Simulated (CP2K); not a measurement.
# A workflow on C2H7GeN (SMILES C=[CH][GeH2][NH2])

Wanted: a geometry optimisation (AM1), then a geometry optimisation (AM1), then a geometry optimisation (AM1), then a geometry optimisation (AM1), then a structure relaxation (AM1), then a structure relaxation (AM1) of C2H7GeN. 

Program for the calculation: CP2K 2026.2.

6 further runs of the same task are left out: 1 that didn't finish, 5 set aside as unsound or not needed.

### 1 The system as given

The species is C2H7GeN (11 atoms), meant as a singlet with charge 0. As SMILES, `C=[CH][GeH2][NH2]`. One bond was lengthened or shortened from a relaxed shape. The run starts from this shape.

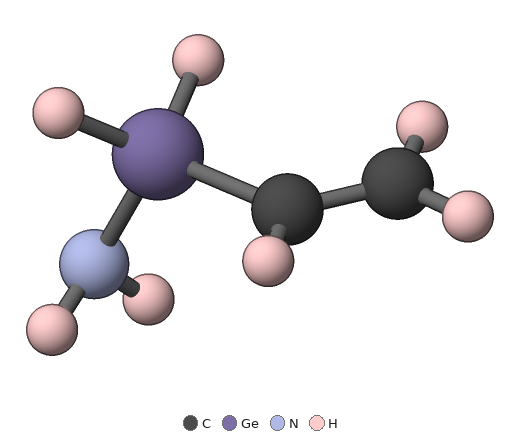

Viewed from a chosen angle; carbon dark grey, germanium purple, nitrogen light blue, hydrogen pink.

### 2 A geometry optimisation at AM1 (held atoms (7, 2), held value 0.9758 angstrom, restraint k 0.5 a.u.) (run 1)

Contents of molecule.inp:

```
&global
    project_name molecule
    run_type GEO_OPT
    print_level LOW
&end global

&motion
    &geo_opt
        optimizer BFGS
        max_iter 100
        max_force 0.001
        rms_force 6.7E-04
    &end geo_opt
    &constraint
        &collective
            colvar 1
            intermolecular T
            target [angstrom] 0.9758
            &restraint
                k 0.5
            &end restraint
        &end collective
    &end constraint
    # extra output
    &print
        &trajectory
            &each
                geo_opt 1
            &end each
        &end trajectory
        &forces ON
            &each
                geo_opt 1
            &end each
        &end forces
        &restart OFF
        &end restart
        &restart_history OFF
        &end restart_history
    &end print
&end motion

&force_eval
    method QUICKSTEP
    &dft
        # Quickstep
        &qs
            method AM1
            eps_default 1.0E-10
            &se
                &coulomb
                    cutoff [angstrom] 50
                    rc_range [angstrom] 0
                &end coulomb
                &exchange
                    cutoff [angstrom] 50
                    rc_range [angstrom] 0
                &end exchange
            &end se
        &end qs
        # no periodic images
        &poisson
            periodic NONE
            poisson_solver ANALYTIC
        &end poisson
        &scf
            scf_guess ATOMIC
            eps_scf 1.0E-06
            max_scf 100
            added_mos 2
            &diagonalization
                algorithm STANDARD
            &end diagonalization
            &mixing
                method DIRECT_P_MIXING
                alpha 0.4
            &end mixing
        &end scf
        # extra output
        &print
            &moments
                periodic F
                reference COM
                max_moment 1
            &end moments
            &mulliken OFF
            &end mulliken
            &hirshfeld OFF
            &end hirshfeld
        &end print
    &end dft
    # atoms, cell and kinds
    &subsys
        # box in angstrom
        &cell
            abc 11.3 12.8 11.9
            periodic NONE
        &end cell
        &coord
            C      6.323927     8.057500     4.619680
            C      6.504577     7.398200     5.751210
            Ge     5.279077     6.018990     6.423040
            N      5.897097     4.315660     6.269830
            H      7.022097     8.796690     4.254670
            H      5.450447     7.889270     4.008010
            H      7.304563     7.575939     6.280943
            H      5.017697     6.189040     7.891990
            H      3.995437     6.037540     5.646470
            H      6.086597     4.003310     5.327050
            H      6.697847     4.079200     6.839830
        &end coord
        &colvar
            &distance
                atoms 7 2
            &end distance
        &end colvar
    &end subsys
&end force_eval
```

Command:

```bash
$ OMP_NUM_THREADS=1 cp2k.psmp -i molecule.inp -o molecule.out
```

Standard output:

```text
CP2K| version string:                                       CP2K version 2026.2
[...]
 GLOBAL| Method name                                                        CP2K
[...]
 GLOBAL| Run type                                                        GEO_OPT
[...]
                             - Atoms:                                         11
[...]
                             - Spherical basis functions:                     23
[...]
 Number of electrons:                                                         24
[...]
     1 P_Mix/Diag. 0.40E+00    0.0     0.81064951       -17.0741930164 -1.71E+01
[...]
  *** SCF run converged in    18 steps ***
[...]
 ENERGY| Total FORCE_EVAL ( QS ) energy [hartree]            -23.537301191700251
[...]
 OPT| Step number                                                              0
[...]
 OPT| Total energy [hartree]                                      -23.5373011917
[...]
 OPT| Step number                                                             16
[...]
 OPT| Total energy [hartree]                                      -23.5465834388
[...]
 OPT| Step number                                                             17
[...]
 OPT| Total energy [hartree]                                      -23.5465838878
[...]
 ***                    GEOMETRY OPTIMIZATION COMPLETED                      ***
[...]
     8 DIIS/Diag.  0.38E-06    0.0     0.00000030       -23.5488866756 -3.72E-12
  *** SCF run converged in     8 steps ***
  Core-core repulsion energy [eV]:                           1379.14397224905542
  Core Hamiltonian energy [eV]:                              -994.99499844590173
  Two-electron integral energy [eV]:                        -2049.89353705709300
  Electronic energy [eV]:                                   -2019.94176697444823
  Total energy [eV]:                                         -640.79779472539281
  Atomic reference energy [eV]:                               641.94050844592596
  Heat of formation [kcal/mol]:                                26.35160649835458
[...]
 SE_DIPOLE| Moment [Debye]         -0.55803432      -0.61250425       0.39947561
 SE_DIPOLE| Derivative [a.u.]       0.00000000       0.00000000       0.00000000
 ENERGY| Total FORCE_EVAL ( QS ) energy [hartree]            -23.546583887839482
[...]
```

It took 0.5 s on 1 thread of Arm Neoverse V2, shared host.

Step by step:

```csv
step,energy from the first frame kept (eV)
1,0.0000
2,-0.2052
3,-0.2152
4,-0.2217
5,-0.2247
6,-0.2260
7,-0.2264
8,-0.2267
9,-0.2271
10,-0.2276
11,-0.2280
12,-0.2283
13,-0.2285
14,-0.2286
15,-0.2287
16,-0.2287
17,-0.2287
18,-0.2287
```

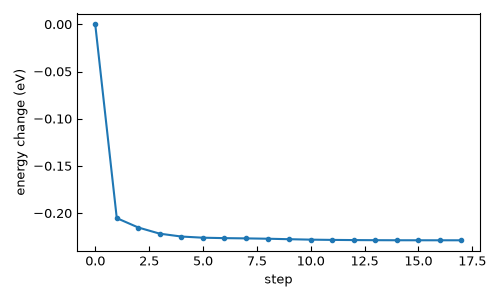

Energy along the run.

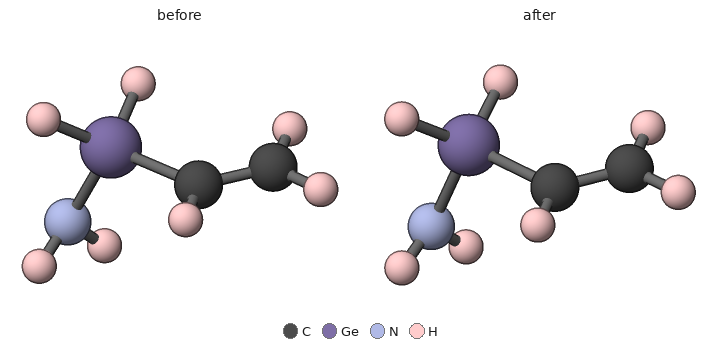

Before and after, at one scale.

After the run. Bond lengths: C1–C2 1.325 Å, C2–Ge3 1.956 Å, Ge3–N4 1.832 Å, C1–H5 1.101 Å, C1–H6 1.100 Å, C2–H7 1.012 Å, Ge3–H8 1.542 Å, Ge3–H9 1.542 Å, N4–H10 0.982 Å, N4–H11 0.982 Å. Some angles: C1–C2–Ge3 122.4°, C2–Ge3–N4 106.7°, C1–C2–H7 123.1°, Ge3–C2–H7 114.5°, C2–C1–H5 123.0°, C2–C1–H6 123.1°, C2–Ge3–H8 108.9°, C2–Ge3–H9 109.9°, N4–Ge3–H8 107.3°, N4–Ge3–H9 107.3°.

### 3 A structure relaxation at AM1 (held atoms (7, 2), held value 1.03 angstrom, restraint k 0.5 a.u.) (run 2)

Contents of gas.inp:

```
&GLOBAL
  PROJECT_NAME gas
  RUN_TYPE GEO_OPT
  PRINT_LEVEL LOW
&END GLOBAL

&FORCE_EVAL
  METHOD QS
  &DFT
    CHARGE 0
    MULTIPLICITY 1
    # Quickstep
    &QS
      METHOD AM1
      EPS_DEFAULT 1.0E-10
      &SE
        &COULOMB
          CUTOFF [angstrom] 50
          RC_RANGE [angstrom] 0
        &END COULOMB
        &EXCHANGE
          CUTOFF [angstrom] 50
          RC_RANGE [angstrom] 0
        &END EXCHANGE
      &END SE
    &END QS
    &POISSON
      PERIODIC NONE
      POISSON_SOLVER ANALYTIC
    &END POISSON
    &SCF
      SCF_GUESS ATOMIC
      EPS_SCF 1.0E-06
      MAX_SCF 100
      ADDED_MOS 2
      &DIAGONALIZATION
        ALGORITHM STANDARD
      &END DIAGONALIZATION
      &MIXING
        METHOD DIRECT_P_MIXING
        ALPHA 0.4
      &END MIXING
    &END SCF
    &PRINT
      &MOMENTS
        PERIODIC F
        REFERENCE COM
        MAX_MOMENT 1
      &END MOMENTS
      &MULLIKEN OFF
      &END MULLIKEN
      &HIRSHFELD OFF
      &END HIRSHFELD
    &END PRINT
  &END DFT
  # structure
  &SUBSYS
    &CELL
      ABC [angstrom] 11.4 12.8 11.9
      PERIODIC NONE
    &END CELL
    &COORD
      C      6.351710     8.057500     4.619680
      C      6.532360     7.398200     5.751210
      Ge     5.306860     6.018990     6.423040
      N      5.924880     4.315660     6.269830
      H      7.049880     8.796690     4.254670
      H      5.478230     7.889270     4.008010
      H      7.376781     7.585811     6.310366
      H      5.045480     6.189040     7.891990
      H      4.023219     6.037540     5.646470
      H      6.114380     4.003310     5.327050
      H      6.725630     4.079200     6.839830
    &END COORD
    &COLVAR
      &DISTANCE
        ATOMS 7 2
      &END DISTANCE
    &END COLVAR
  &END SUBSYS
&END FORCE_EVAL

&MOTION
  &GEO_OPT
    OPTIMIZER BFGS
    MAX_ITER 100
    MAX_FORCE 0.001
    RMS_FORCE 6.7E-04
  &END GEO_OPT
  &CONSTRAINT
    &COLLECTIVE
      COLVAR 1
      INTERMOLECULAR T
      TARGET [angstrom] 1.0300
      &RESTRAINT
        K 0.5
      &END RESTRAINT
    &END COLLECTIVE
  &END CONSTRAINT
  &PRINT
    &TRAJECTORY
      &EACH
        GEO_OPT 1
      &END EACH
    &END TRAJECTORY
    &FORCES ON
      &EACH
        GEO_OPT 1
      &END EACH
    &END FORCES
    &RESTART OFF
    &END RESTART
    &RESTART_HISTORY OFF
    &END RESTART_HISTORY
  &END PRINT
&END MOTION
```

Command:

```bash
$ OMP_NUM_THREADS=1 cp2k.psmp gas.inp > gas.out
```

Standard output:

```text
CP2K| version string:                                       CP2K version 2026.2
[...]
 GLOBAL| Method name                                                        CP2K
[...]
 GLOBAL| Run type                                                        GEO_OPT
[...]
                             - Atoms:                                         11
[...]
                             - Spherical basis functions:                     23
[...]
 Number of electrons:                                                         24
[...]
     1 P_Mix/Diag. 0.40E+00    0.0     0.81061300       -17.1052493740 -1.71E+01
[...]
  *** SCF run converged in    18 steps ***
[...]
 ENERGY| Total FORCE_EVAL ( QS ) energy [hartree]            -23.545413068246951
[...]
 OPT| Step number                                                              0
[...]
 OPT| Total energy [hartree]                                      -23.5454130682
[...]
 OPT| Step number                                                             15
[...]
 OPT| Total energy [hartree]                                      -23.5518368381
[...]
 OPT| Step number                                                             16
[...]
 OPT| Total energy [hartree]                                      -23.5518373166
[...]
 ***                    GEOMETRY OPTIMIZATION COMPLETED                      ***
[...]
     7 DIIS/Diag.  0.32E-06    0.0     0.00000058       -23.5524595108 -1.85E-11
  *** SCF run converged in     7 steps ***
  Core-core repulsion energy [eV]:                           1377.29446183364735
  Core Hamiltonian energy [eV]:                              -994.75106191883833
  Two-electron integral energy [eV]:                        -2046.87683285789012
  Electronic energy [eV]:                                   -2018.18947834778351
  Total energy [eV]:                                         -640.89501651413605
  Atomic reference energy [eV]:                               641.94050844592596
  Heat of formation [kcal/mol]:                                24.10961861110650
[...]
 SE_DIPOLE| Moment [Debye]         -0.56748520      -0.60476783       0.38269886
 SE_DIPOLE| Derivative [a.u.]       0.00000000       0.00000000       0.00000000
 ENERGY| Total FORCE_EVAL ( QS ) energy [hartree]            -23.551837316628227
[...]
```

Wall time 0.5 s (1 thread of Arm Neoverse V2, shared host).

The path in brief:

```
step  energy from the first frame kept (eV)
   1                                 0.0000
   2                                -0.0858
   3                                -0.0946
   4                                -0.0996
   5                                -0.1023
   6                                -0.1029
   7                                -0.1033
   8                                -0.1035
   9                                -0.1040
  10                                -0.1045
  11                                -0.1049
  12                                -0.1052
  13                                -0.1054
  14                                -0.1055
  15                                -0.1055
  16                                -0.1055
  17                                -0.1055
```

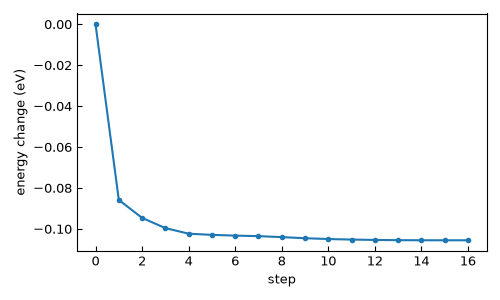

Energy along the run.

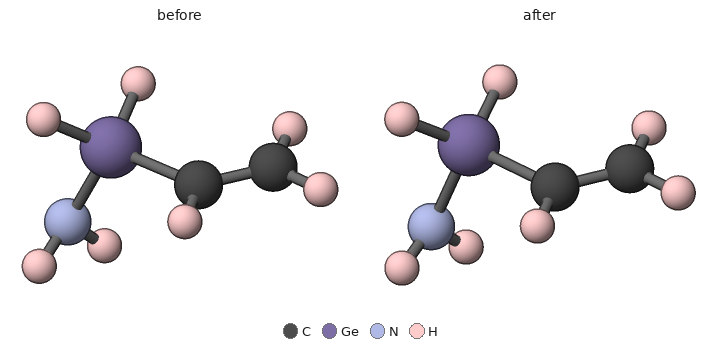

Before and after, at one scale.

After the run. Bond lengths: C1–C2 1.323 Å, C2–Ge3 1.952 Å, Ge3–N4 1.832 Å, C1–H5 1.101 Å, C1–H6 1.100 Å, C2–H7 1.049 Å, Ge3–H8 1.542 Å, Ge3–H9 1.542 Å, N4–H10 0.982 Å, N4–H11 0.982 Å. Some angles: C1–C2–Ge3 123.4°, C2–Ge3–N4 106.7°, C1–C2–H7 122.4°, Ge3–C2–H7 114.2°, C2–C1–H5 123.0°, C2–C1–H6 123.1°, C2–Ge3–H8 108.9°, C2–Ge3–H9 110.0°, N4–Ge3–H8 107.3°, N4–Ge3–H9 107.2°.

### 4 A geometry optimisation at AM1 (held atoms (7, 2), held value 1.0842 angstrom, restraint k 0.5 a.u.) (run 3)

Contents of gas.inp:

```
&FORCE_EVAL
    METHOD QUICKSTEP
    &DFT
        CHARGE 0
        MULTIPLICITY 1
        &QS
            METHOD AM1
            EPS_DEFAULT 1.0E-10
            &SE
                &COULOMB
                    CUTOFF [angstrom] 50
                    RC_RANGE [angstrom] 0
                &END COULOMB
                &EXCHANGE
                    CUTOFF [angstrom] 50
                    RC_RANGE [angstrom] 0
                &END EXCHANGE
            &END SE
        &END QS
        &POISSON
            PERIODIC NONE
            POISSON_SOLVER ANALYTIC
        &END POISSON
        &SCF
            SCF_GUESS ATOMIC
            EPS_SCF 1.0E-06
            MAX_SCF 100
            ADDED_MOS 2
            &DIAGONALIZATION
                ALGORITHM STANDARD
            &END DIAGONALIZATION
            &MIXING
                METHOD DIRECT_P_MIXING
                ALPHA 0.4
            &END MIXING
        &END SCF
        ! extra output
        &PRINT
            &MOMENTS
                PERIODIC F
                REFERENCE COM
                MAX_MOMENT 1
            &END MOMENTS
            &MULLIKEN OFF
            &END MULLIKEN
            &HIRSHFELD OFF
            &END HIRSHFELD
        &END PRINT
    &END DFT
    ! atoms, cell and kinds
    &SUBSYS
        &CELL
            ABC [angstrom] 11.4 12.8 11.9
            PERIODIC NONE
        &END CELL
        &COORD
            C      6.329493     8.057500     4.619680
            C      6.510143     7.398200     5.751210
            Ge     5.284642     6.018990     6.423040
            N      5.902662     4.315660     6.269830
            H      7.027662     8.796690     4.254670
            H      5.456012     7.889270     4.008010
            H      7.398998     7.595683     6.339790
            H      5.023262     6.189040     7.891990
            H      4.001003     6.037540     5.646470
            H      6.092163     4.003310     5.327050
            H      6.703413     4.079200     6.839830
        &END COORD
        &COLVAR
            &DISTANCE
                ATOMS 7 2
            &END DISTANCE
        &END COLVAR
    &END SUBSYS
&END FORCE_EVAL
! ionic moves
&MOTION
    &GEO_OPT
        OPTIMIZER BFGS
        MAX_ITER 100
        MAX_FORCE 0.001
        RMS_FORCE 6.7E-04
    &END GEO_OPT
    &CONSTRAINT
        &COLLECTIVE
            COLVAR 1
            INTERMOLECULAR T
            TARGET [angstrom] 1.0842
            &RESTRAINT
                K 0.5
            &END RESTRAINT
        &END COLLECTIVE
    &END CONSTRAINT
    ! extra output
    &PRINT
        &TRAJECTORY
            &EACH
                GEO_OPT 1
            &END EACH
        &END TRAJECTORY
        &FORCES ON
            &EACH
                GEO_OPT 1
            &END EACH
        &END FORCES
        &RESTART OFF
        &END RESTART
        &RESTART_HISTORY OFF
        &END RESTART_HISTORY
    &END PRINT
&END MOTION
&GLOBAL
    PROJECT gas
    RUN_TYPE GEO_OPT
    PRINT_LEVEL LOW
&END GLOBAL
```

Command:

```bash
$ OMP_NUM_THREADS=1 cp2k.psmp -i gas.inp > gas.out 2>&1
```

Standard output:

```text
CP2K| version string:                                       CP2K version 2026.2
[...]
 GLOBAL| Method name                                                        CP2K
[...]
 GLOBAL| Run type                                                        GEO_OPT
[...]
                             - Atoms:                                         11
[...]
                             - Spherical basis functions:                     23
[...]
 Number of electrons:                                                         24
[...]
     1 P_Mix/Diag. 0.40E+00    0.0     0.81057843       -17.1316776503 -1.71E+01
[...]
  *** SCF run converged in    18 steps ***
[...]
 ENERGY| Total FORCE_EVAL ( QS ) energy [hartree]            -23.548519722654795
[...]
 OPT| Step number                                                              0
[...]
 OPT| Total energy [hartree]                                      -23.5485197227
[...]
 OPT| Step number                                                             16
[...]
 OPT| Total energy [hartree]                                      -23.5539307878
[...]
 OPT| Step number                                                             17
[...]
 OPT| Total energy [hartree]                                      -23.5539313793
[...]
 ***                    GEOMETRY OPTIMIZATION COMPLETED                      ***
[...]
    10 DIIS/Diag.  0.13E-06    0.0     0.00000036       -23.5539511114 -9.31E-13
  *** SCF run converged in    10 steps ***
  Core-core repulsion energy [eV]:                           1375.40739765718854
  Core Hamiltonian energy [eV]:                              -994.49858218351312
  Two-electron integral energy [eV]:                        -2043.68884101105073
  Electronic energy [eV]:                                   -2016.34300268903849
  Total energy [eV]:                                         -640.93560503184983
  Atomic reference energy [eV]:                               641.94050844592596
  Heat of formation [kcal/mol]:                                23.17362508278261
[...]
 SE_DIPOLE| Moment [Debye]         -0.57285366      -0.59061128       0.36561876
 SE_DIPOLE| Derivative [a.u.]       0.00000000       0.00000000       0.00000000
 ENERGY| Total FORCE_EVAL ( QS ) energy [hartree]            -23.553931379269073
[...]
```

Wall time 0.56 s (1 thread of Arm Neoverse V2, shared host).

Steps, from the record of the run:

```
step  energy from the first frame kept (eV)
   1                                 0.0000
   2                                -0.0177
   3                                -0.0324
   4                                -0.0369
   5                                -0.0398
   6                                -0.0413
   7                                -0.0416
   8                                -0.0419
   9                                -0.0425
  10                                -0.0430
  11                                -0.0435
  12                                -0.0438
  13                                -0.0439
  14                                -0.0441
  15                                -0.0441
  16                                -0.0442
  17                                -0.0442
  18                                -0.0442
```

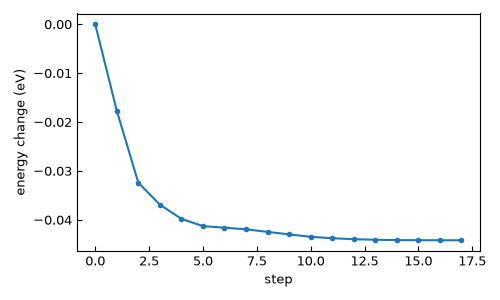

Energy along the run.

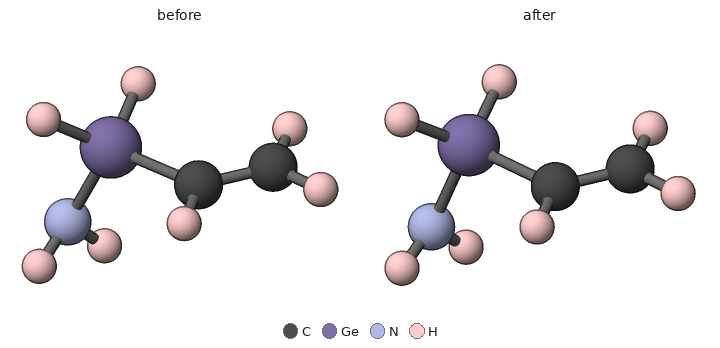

Before and after, at one scale.

After the run. Bond lengths: C1–C2 1.322 Å, C2–Ge3 1.948 Å, Ge3–N4 1.831 Å, C1–H5 1.101 Å, C1–H6 1.100 Å, C2–H7 1.088 Å, Ge3–H8 1.542 Å, Ge3–H9 1.542 Å, N4–H10 0.982 Å, N4–H11 0.982 Å. Some angles: C1–C2–Ge3 124.4°, C2–Ge3–N4 106.8°, C1–C2–H7 121.6°, Ge3–C2–H7 114.0°, C2–C1–H5 123.0°, C2–C1–H6 123.1°, C2–Ge3–H8 108.9°, C2–Ge3–H9 110.1°, N4–Ge3–H8 107.3°, N4–Ge3–H9 107.3°.

(Part 1 of 2 ends here.)
